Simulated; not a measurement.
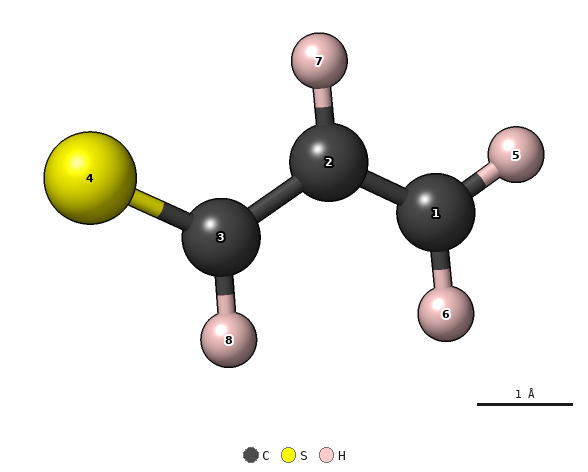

The structure as given in the input (ball-and-stick view, seen at an oblique angle; atoms are numbered from 1 in the order of the input). Bond lengths as drawn: C–C 1.34 to 1.43 Å, C–H 1.08 to 1.09 Å and C–S 1.63 Å.

## Geometry relaxation of C3H4S (charge +1)

System: C3H4S, charge +1, multiplicity 2.
Method: UKS PBE-D4/def2-SVP.

The geometry comes from this level: GFN2-xTB. Figures and captions count atoms from 1; the log counts them from 0 in places.

Output
```
The last accepted step is kept in [file] (removed where the run ends without a failure and the disk answers)
Engine: dft, x86_64-unknown-linux-gnu
Functional definition: PBE
  parameter kappa = 0.804
  parameter beta = 0.06672455060314922
  exchange = pbe_x(kappa = kappa, mu = beta*pi^2/3)
  correlation = pbe_c(beta = beta)
911 factors; their error is unknown
mean field evaluation 1: about -13959.3602 eV, gradient 6.7e1 eV
mean field evaluation 2: about -13799.7496 eV, gradient 1.7e2 eV
mean field evaluation 4: about -13973.6383 eV, gradient 4.3e1 eV
mean field evaluation 8: about -13987.1529 eV, gradient 1.2e0 eV
mean field evaluation 16: about -13987.1152 eV, gradient 2.0e-3 eV
mean field evaluation 32: about -13986.9488 eV, gradient 3.1e0 eV
mean field -13987.11520872 eV, -514.0170031132 hartree, gradient 3.7e-5 eV, S^2 0.758292; 3 other end points of the search recorded, 0 dependent functions left out
the calculation of the forces begins
reference -13987.11523617 eV, -514.0170041222 hartree; 19, 18 occupied and 61, 62 virtual orbitals, 911 factors
relax step   1: F+E_penalty+E_count = -13987.24646875 eV  Δ(F+E_penalty+E_count) = +0.000e0 eV  max|allowed force component| = 1.273e0 eV/Å  Δτ_max = 0.0000 Å  (64 SCF iters, accepted)
these checks for a lower state are left out or cut short: starts, cluster_reference, orbital_swaps, neighbouring_geometries, increment
911 factors; their error is unknown
mean field -13987.20759233 eV, -514.0203981482 hartree, gradient 1.8e-5 eV, S^2 0.758574; 0 other end points of the search recorded, 0 dependent functions left out
the calculation of the forces begins
reference -13987.20761981 eV, -514.0203991580 hartree; 19, 18 occupied and 61, 62 virtual orbitals, 911 factors
relax step   2: F+E_penalty+E_count = -13987.33803491 eV  Δ(F+E_penalty+E_count) = -9.157e-2 eV  max|allowed force component| = 5.994e-1 eV/Å  Δτ_max = 0.0429 Å  (38 SCF iters, accepted)
these checks for a lower state are left out or cut short: starts, cluster_reference, orbital_swaps, neighbouring_geometries, increment
911 factors; their error is unknown
mean field -13987.22593956 eV, -514.0210723964 hartree, gradient 1.9e-5 eV, S^2 0.758769; 0 other end points of the search recorded, 0 dependent functions left out
the calculation of the forces begins
reference -13987.22596701 eV, -514.0210734055 hartree; 19, 18 occupied and 61, 62 virtual orbitals, 911 factors
relax step   3: F+E_penalty+E_count = -13987.35595003 eV  Δ(F+E_penalty+E_count) = -1.792e-2 eV  max|allowed force component| = 2.051e-1 eV/Å  Δτ_max = 0.0443 Å  (37 SCF iters, accepted)
these checks for a lower state are left out or cut short: starts, cluster_reference, orbital_swaps, neighbouring_geometries, increment
911 factors; their error is unknown
mean field -13987.22851367 eV, -514.0211669935 hartree, gradient 2.3e-5 eV, S^2 0.758731; 0 other end points of the search recorded, 0 dependent functions left out
the calculation of the forces begins
reference -13987.22854114 eV, -514.0211680028 hartree; 19, 18 occupied and 61, 62 virtual orbitals, 911 factors
relax step   4: F+E_penalty+E_count = -13987.35837084 eV  Δ(F+E_penalty+E_count) = -2.421e-3 eV  max|allowed force component| = 2.457e-2 eV/Å  Δτ_max = 0.0262 Å  (36 SCF iters, accepted)
911 factors; their error is unknown
mean field evaluation 64: about -13987.2790 eV, gradient 1.6e-1 eV
```

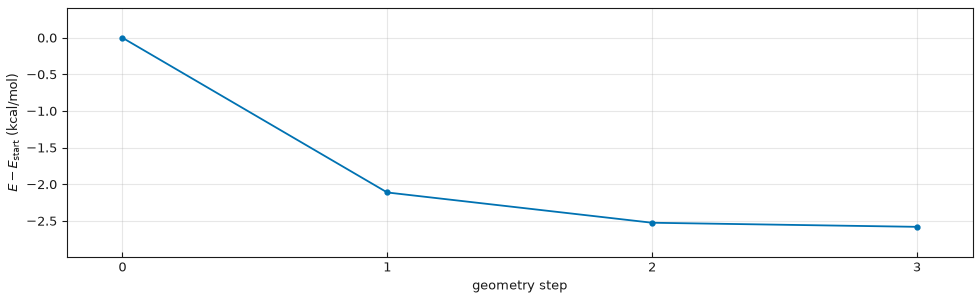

Progress of the relaxation, step by step (the first geometry is step 0 here and step 1 in the log).

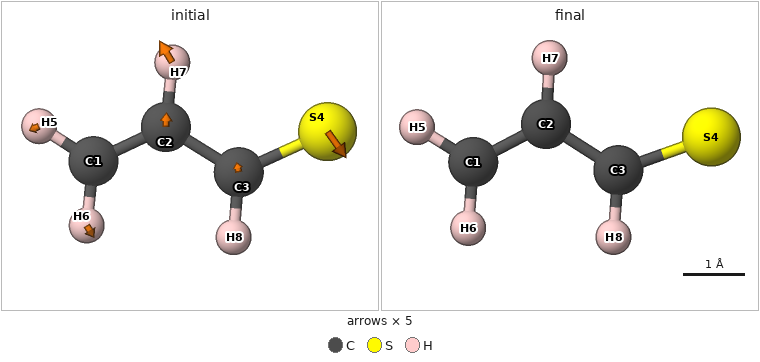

Before (left) and after (right) the relaxation, at one scale (ball-and-stick view, seen on its broad side). The orange arrows give the displacements, magnified 5 times. The atom that moves furthest after the best rigid fit is S4 (0.11 Å). Largest moves by element: S 0.11 Å, H 0.09 Å, C 0.05 Å. Among the contacts that change: C1–C2 1.336 → 1.369 Å, C3–H8 1.087 → 1.117 Å, C1–H5 1.076 → 1.102 Å, C3–S4 1.628 → 1.647 Å. Among the angles that change: S4–C3–H8 119.2° → 113.8°, C2–C3–S4 123.6° → 127.8°, C3–C2–H7 116.1° → 119.4°. The energy falls by 2.58 kcal/mol in 3 geometry steps. The largest force component goes from 1.3 to 0.025 eV/Å. (Atoms are counted from 1 in the order of the input.)

```
mean field -13987.22851367 eV, -514.0211669935 hartree, gradient 2.3e-5 eV, S^2 0.758731; 4 other end points of the search recorded, 0 dependent functions left out
the calculation of the forces begins
reference -13987.22854114 eV, -514.0211680027 hartree; 19, 18 occupied and 61, 62 virtual orbitals, 911 factors
Total energy: -13987.35839830 eV, -514.0259401655 hartree
Atom 0 at    -2.351455    -0.371958     0.285862 Å, force     0.007432     0.001840    -0.003311 eV/Å
Atom 1 at    -1.187696     0.206618    -0.145418 Å, force    -0.012909    -0.002320     0.002443 eV/Å
Atom 2 at     0.070067    -0.343881     0.254322 Å, force    -0.007131    -0.015971     0.013610 eV/Å
Atom 3 at     1.577351     0.188260    -0.143826 Å, force     0.019735     0.007450    -0.006119 eV/Å
Atom 4 at    -3.327777     0.042252    -0.014760 Å, force    -0.010584     0.001663    -0.000650 eV/Å
Atom 5 at    -2.356202    -1.260218     0.939530 Å, force    -0.001772    -0.012372     0.009789 eV/Å
Atom 6 at    -1.207121     1.094291    -0.798725 Å, force     0.018919    -0.004862     0.003147 eV/Å
Atom 7 at     0.069193    -1.243485     0.917036 Å, force    -0.013690     0.024572    -0.018909 eV/Å
Dipole moment:    -0.275171    -0.135476     0.101013 e Å
```

Trajectory as extended XYZ (Å, eV, eV/Å), 4 frames, from step=1 to step=4
```
8
Properties=species:S:1:pos:R:3:forces:R:3 step=1 energy=-13987.24647
C    -2.3493   -0.3606    0.2768   -0.5425  -0.6008   0.4455
C    -1.1864    0.1670   -0.1148    1.2732   0.5623  -0.4158
C     0.0800   -0.3703    0.2748   -0.6962   0.4397  -0.3233
S     1.5071    0.2546   -0.1967    0.7257   0.0760  -0.0582
H    -3.2943    0.0560   -0.0264   -0.7840   0.4302  -0.3138
H    -2.3846   -1.2290    0.9148   -0.0699  -0.7488   0.5508
H    -1.1579    1.0383   -0.7552   -0.1270   0.6215  -0.4586
H     0.0717   -1.2439    0.9209    0.2205  -0.7802   0.5733
8
Properties=species:S:1:pos:R:3:forces:R:3 step=2 energy=-13987.33804
C    -2.3543   -0.3666    0.2816   -0.1076  -0.2400   0.1786
C    -1.1827    0.1865   -0.1294    0.4278   0.1795  -0.1368
C     0.0828   -0.3621    0.2683   -0.5994   0.1782  -0.1281
S     1.5393    0.2347   -0.1799    0.4074  -0.0012  -0.0003
H    -3.3193    0.0525   -0.0236   -0.1856   0.1326  -0.0965
H    -2.3790   -1.2500    0.9317   -0.0113  -0.1831   0.1346
H    -1.1726    1.0700   -0.7799   -0.0771   0.1487  -0.1086
H     0.0720   -1.2531    0.9252    0.1457  -0.2147   0.1571
8
Properties=species:S:1:pos:R:3:forces:R:3 step=3 energy=-13987.35595
C    -2.3513   -0.3715    0.2853   -0.0038  -0.0166   0.0127
C    -1.1838    0.2030   -0.1432    0.0412  -0.0330   0.0289
C     0.0751   -0.3524    0.2607   -0.2051   0.0863  -0.0639
S     1.5664    0.2075   -0.1577    0.0635  -0.0543   0.0399
H    -3.3275    0.0458   -0.0174    0.0402  -0.0126   0.0089
H    -2.3610   -1.2609    0.9406    0.0029   0.0401  -0.0308
H    -1.1943    1.0921   -0.7969   -0.0085  -0.0406   0.0272
H     0.0628   -1.2516    0.9227    0.0696   0.0306  -0.0230
8
Properties=species:S:1:pos:R:3:forces:R:3 step=4 energy=-13987.35837
C    -2.3515   -0.3720    0.2859    0.0074   0.0018  -0.0033
C    -1.1877    0.2066   -0.1454   -0.0129  -0.0023   0.0024
C     0.0701   -0.3439    0.2543   -0.0071  -0.0160   0.0136
S     1.5774    0.1883   -0.1438    0.0197   0.0075  -0.0061
H    -3.3278    0.0423   -0.0148   -0.0106   0.0017  -0.0006
H    -2.3562   -1.2602    0.9395   -0.0018  -0.0124   0.0098
H    -1.2071    1.0943   -0.7987    0.0189  -0.0049   0.0031
H     0.0692   -1.2435    0.9170   -0.0137   0.0246  -0.0189
```

The run was set up as follows.

The input
```yaml
crystal:
  periodic: [false, false, false]
  atoms:
    - { symbol: C, position_ang: [-2.34925, -0.36064, 0.27676] }
    - { symbol: C, position_ang: [-1.18639, 0.16699, -0.11484] }
    - { symbol: C, position_ang: [0.08, -0.37025, 0.27476] }
    - { symbol: S, position_ang: [1.50705, 0.25456, -0.1967] }
    - { symbol: H, position_ang: [-3.29429, 0.05596, -0.02642] }
    - { symbol: H, position_ang: [-2.3846, -1.22905, 0.91476] }
    - { symbol: H, position_ang: [-1.15786, 1.03826, -0.75517] }
    - { symbol: H, position_ang: [0.0717, -1.24395, 0.92087] }
magnetization:
  spin_polarized: true
  initial_magnetization: 1
total_charge: 1
basis:
  gaussian: { orbitals: def2-SVP }
hamiltonian:
  xc: pbe
  dispersion: d4
relax:
  f_tol: 0.03
  max_steps: 200
```

Launch command:
```bash
dft run input.yaml --threads 4 --pin off --max-ram 10240MiB --backend cpu --events-out ev --progress --plain --runs-dir out
```

Key numbers

| quantity | value |
| --- | --- |
| outcome | converged |
| total energy | −13987.3584 eV |
| mean-field energy | −13987.2285 eV |
| ⟨S²⟩ | 0.759 |
| SCF solution under orbital rotations | stable |
| largest force (length of the vector) at the end | 0.034 eV/Å |
| hardware | 4 threads of Intel Xeon @ 2.50GHz (Skylake/Cascade Lake), 189 GiB of memory available, shared host |
| wall time | 11 s (CPU time 36 s) |
| peak memory | 0.18 GiB |
